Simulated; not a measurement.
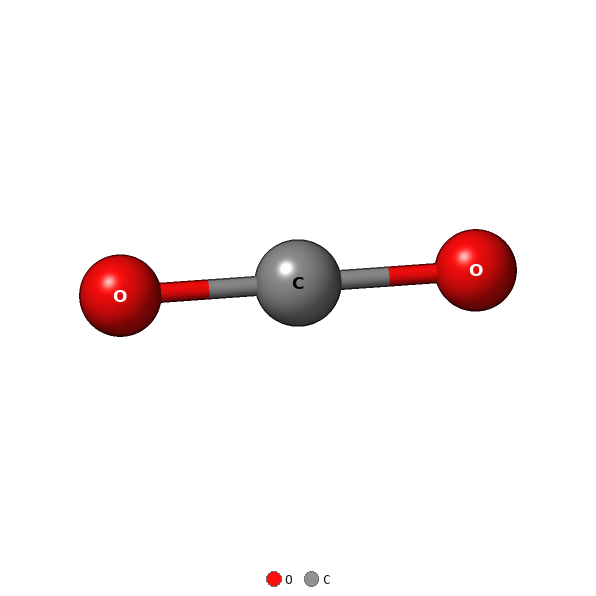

Source: calculation with the program.

The picture shows a molecular structure as a ball-and-stick model.

What is the molecular formula?

CO₂, 3 atoms: 1 carbon and 2 oxygen.

Which point group does it belong to?

D∞h.

Count the bonded pairs by element.

2 C–O. Sticks follow a distance rule.

Run time: the PBE0-D4/def2-TZVP relaxation behind this (3 atoms in its input) needed 3 s of wall time on 4 threads of Intel Xeon at 2.5 GHz. The host was shared with other jobs. The program was a development build.
